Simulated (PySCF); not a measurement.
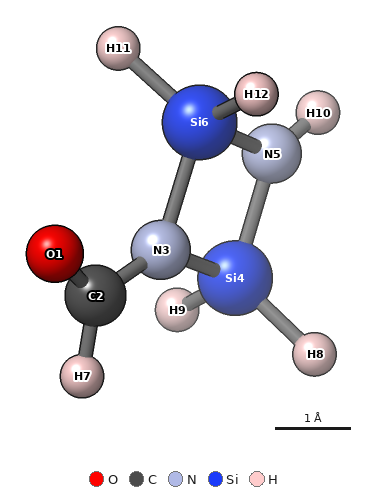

Figure 1. The structure as given in the input (ball-and-stick view, seen at a tilt; atoms are numbered from 1 in the order of the input). Bond lengths as drawn: C–H 1.12 Å, C–N 1.36 Å, C–O 1.21 Å, H–N 1.01 Å, H–Si 1.49 Å and N–Si 1.74 to 1.78 Å.

## What a change does: NMR shielding calculation on CH$_{6}$N$_{2}$OSi$_{2}$

System: CH$_{6}$N$_{2}$OSi$_{2}$.
Method of the first run: GIAO PBE0/6-31G NMR shielding, non-relativistic, gas phase (PySCF 2.14.0).

The geometry comes from this level: PBE0-D3(BJ)/def2-SVP. Text and figures count atoms from 1; the logs count them from 0 in places.

### Input file, the first run
```
{"job": {"kind": "nmr", "xc": "PBE0", "basis": "6-31G", "pop": true}, "charge": 0, "multiplicity": 1}
O      2.590789     0.034676     1.111441
C      1.734760    -0.719423     0.711011
N      0.537450    -0.307062     0.212455
Si    -0.953542    -0.993731    -0.458119
N     -1.485711     0.655080    -0.606906
Si    -0.028984     1.375821     0.048213
H      1.870162    -1.828172     0.722101
H     -0.758532    -1.749410    -1.731492
H     -1.714382    -1.863336     0.487954
H     -2.348613     1.059612    -0.939577
H     -0.192696     2.105777     1.336472
H      0.768188     2.205690    -0.897760
```

The first line tells a small driver script what to run in PySCF; the rest is the geometry in Å.

Command:
```bash
OMP_NUM_THREADS=1 python <driver script> task.json out
```

Hardware: 1 CPU thread, shared host.

### Output (the first run)
```
coarse grid: 11264 points
cycle   1  E = -804.6909071541  dE =  1.057e+00  |g| = 9.012e-01  |ddm| = 3.537e+00
cycle   2  E = -803.9584365867  dE =  7.325e-01  |g| = 2.030e+00  |ddm| = 3.248e+00
cycle   3  E = -804.8481025403  dE = -8.897e-01  |g| = 3.222e-01  |ddm| = 2.645e+00
cycle   4  E = -804.8690837085  dE = -2.098e-02  |g| = 1.123e-01  |ddm| = 4.116e-01
cycle   5  E = -804.8718274599  dE = -2.744e-03  |g| = 1.367e-02  |ddm| = 1.160e-01
cycle   6  E = -804.8718734977  dE = -4.604e-05  |g| = 6.062e-03  |ddm| = 2.458e-02
cycle   7  E = -804.8718811226  dE = -7.625e-06  |g| = 2.353e-03  |ddm| = 7.251e-03
final grid: 100488 points
cycle   8  E = -804.8040449202  dE =  1.474e-05  |g| = 1.332e-02  |ddm| = 1.790e-02
cycle   9  E = -804.8039269052  dE =  1.180e-04  |g| = 2.740e-02  |ddm| = 3.716e-02
cycle  10  E = -804.8040808571  dE = -1.540e-04  |g| = 2.395e-03  |ddm| = 2.654e-02
cycle  11  E = -804.8040820903  dE = -1.233e-06  |g| = 2.001e-04  |ddm| = 2.227e-03
cycle  12  E = -804.8040821005  dE = -1.021e-08  |g| = 6.931e-05  |ddm| = 3.240e-04
cycle  13  E = -804.8040821018  dE = -1.327e-09  |g| = 1.564e-05  |ddm| = 1.006e-04
cycle  14  E = -804.8040821019  dE = -5.571e-11  |g| = 6.669e-06  |ddm| = 2.530e-05
converged SCF energy = -804.8040821019

GIAO shielding tensors (ppm)
atom      isotropic    diamagn.    paramagn.     s11        s22        s33       span
  0 O     -128.728     393.744    -522.472   -432.913   -260.228    306.956    739.869
  1 C       46.831     245.199    -198.368    -42.806     62.522    120.776    163.582
  2 N      165.337     339.589    -174.251     88.748    150.000    257.264    168.515
  3 Si     432.314     879.222    -446.908    395.098    421.976    479.866     84.768
  4 N      281.603     333.558     -51.955    231.385    292.727    320.697     89.312
  5 Si     425.732     879.634    -453.902    388.741    413.008    475.448     86.707
  6 H       23.994      25.990      -1.996     20.632     22.661     28.688      8.056
  7 H       26.288      28.728      -2.440     22.904     23.329     32.633      9.729
  8 H       26.298      28.728      -2.430     22.913     23.349     32.631      9.718
  9 H       33.946      31.930       2.016     24.818     27.644     49.377     24.559
 10 H       26.343      29.111      -2.768     22.757     23.731     32.541      9.784
 11 H       26.334      29.101      -2.768     22.746     23.719     32.536      9.790
```

The second run used a changed input.

### The two runs side by side

```csv
quantity,the first run,the second run
outcome,converged,converged
total energy (hartree),−804.804082,−795.330684
HOMO (eV),−7.42,−3.53
LUMO (eV),−0.60,4.54
dipole moment (D),4.23,3.50
shielding of O1 (ppm),−128.7,−69.4
shielding of C2 (ppm),46.8,127.7
shielding of N3 (ppm),165.3,278.7
shielding of Si4 (ppm),432.3,524.5
shielding of N5 (ppm),281.6,371.7
shielding of Si6 (ppm),425.7,514.8
shielding of H8 (ppm),26.3,29.1
SCF iterations,14,13
basis functions,74,44
wall time (shared host),6.4 s,3.1 s
```

What was changed in the input?

The change (lines with − go, lines with + come):
```diff
-"basis": "6-31G"
+"basis": "STO-3G"
```

The total energy of the second run is 5944.6 kcal/mol higher, which measures the change of settings and not a stability. The HOMO goes from −7.42 to −3.53 eV. The LUMO goes from −0.60 to 4.54 eV. The dipole moment goes from 4.23 to 3.50 D. Of all shieldings, the largest change is that of N3, by +113.4 ppm. The SCF takes 13 iterations against 14. The basis functions go from 74 to 44.

### Output (the second run)
```
coarse grid: 11264 points
cycle   1  E = -795.1183165995  dE =  9.269e-01  |g| = 8.658e-01  |ddm| = 4.578e+00
cycle   2  E = -794.7357654586  dE =  3.826e-01  |g| = 1.527e+00  |ddm| = 2.998e+00
cycle   3  E = -795.3349579315  dE = -5.992e-01  |g| = 3.713e-01  |ddm| = 2.042e+00
cycle   4  E = -795.3729147035  dE = -3.796e-02  |g| = 8.634e-02  |ddm| = 5.643e-01
cycle   5  E = -795.3750261714  dE = -2.111e-03  |g| = 1.296e-02  |ddm| = 1.139e-01
cycle   6  E = -795.3750756322  dE = -4.946e-05  |g| = 3.315e-03  |ddm| = 1.879e-02
cycle   7  E = -795.3750787732  dE = -3.141e-06  |g| = 1.026e-03  |ddm| = 5.514e-03
final grid: 100488 points
cycle   8  E = -795.3306505563  dE =  1.759e-05  |g| = 1.083e-02  |ddm| = 2.215e-02
cycle   9  E = -795.3305454995  dE =  1.051e-04  |g| = 2.211e-02  |ddm| = 3.988e-02
cycle  10  E = -795.3306838112  dE = -1.383e-04  |g| = 1.398e-03  |ddm| = 2.730e-02
cycle  11  E = -795.3306844123  dE = -6.010e-07  |g| = 1.181e-04  |ddm| = 2.062e-03
cycle  12  E = -795.3306844166  dE = -4.354e-09  |g| = 3.830e-05  |ddm| = 2.162e-04
cycle  13  E = -795.3306844171  dE = -4.809e-10  |g| = 8.087e-06  |ddm| = 6.341e-05
converged SCF energy = -795.3306844171

GIAO shielding tensors (ppm)
atom      isotropic    diamagn.    paramagn.     s11        s22        s33       span
  0 O      -69.378     383.960    -453.338   -495.819   -137.842    425.527    921.346
  1 C      127.669     255.333    -127.664     38.772    166.191    178.044    139.272
  2 N      278.713     318.427     -39.714    229.674    269.284    337.180    107.506
  3 Si     524.535     868.593    -344.058    432.096    528.845    612.664    180.568
  4 N      371.688     322.050      49.638    298.031    401.052    415.981    117.949
  5 Si     514.799     868.848    -354.048    414.308    518.100    611.990    197.682
  6 H       25.761      29.707      -3.945     23.186     23.867     30.231      7.045
  7 H       29.138      31.199      -2.061     25.255     26.312     35.847     10.591
  8 H       29.141      31.195      -2.054     25.258     26.326     35.840     10.582
  9 H       35.533      31.582       3.951     25.301     29.857     51.441     26.140
 10 H       29.129      31.405      -2.276     25.203     26.529     35.656     10.453
 11 H       29.118      31.396      -2.278     25.193     26.513     35.647     10.454
```

Hardware used for the timed runs behind this: one thread of Arm Neoverse V2. The machines were shared with other jobs.
